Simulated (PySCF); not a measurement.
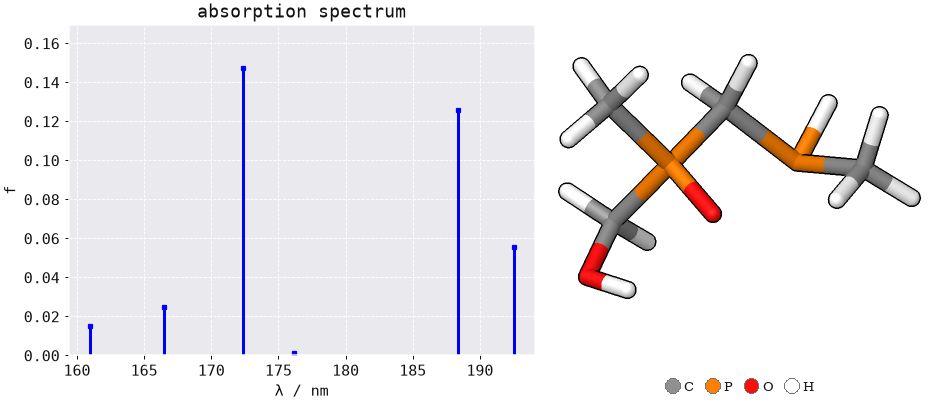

Computed absorption of C₄H₁₂O₂P₂, SMILES CPC[P@](C)(=O)CO. Vertical TDDFT excitations, CAM-B3LYP/def2-SVPD (IEF-PCM methanol), PySCF 2.14.0, at a PBE0-D3(BJ)/def2-SVP geometry (no frequency check). The lowest 6 singlet states are shown.

### Which of the computed transitions is the brightest, and what character does the calculation give it?

S4 at 7.19 eV (172 nm), f = 0.147, mixed, the largest part being HOMO → LUMO+4 (36 %).

### List the transitions behind the spectrum.

| state | E (eV) | λ (nm) | f | main character |
| --- | --- | --- | --- | --- |
| S1 | 6.44 | 193 | 0.055 | HOMO → LUMO (55 %) |
| S2 | 6.58 | 188 | 0.126 | HOMO → LUMO+1 (63 %) |
| S3 | 7.04 | 176 | 0.001 | HOMO−1 → LUMO (51 %) |
| S4 | 7.19 | 172 | 0.147 | HOMO → LUMO+4 (36 %) |
| S5 | 7.45 | 167 | 0.025 | HOMO−2 → LUMO (67 %) |
| S6 | 7.70 | 161 | 0.015 | HOMO → LUMO+2 (34 %) |

Note: one conformer of a flexible molecule; core orbitals are frozen in the response.

Time and hardware: the TDDFT CAM-B3LYP/def2-SVPD run behind this (20 atoms in its input) took 2 min of wall time on one thread of Arm Neoverse V1, with a peak memory of 1.5 GiB. The host was shared with other jobs, which can slow a run.
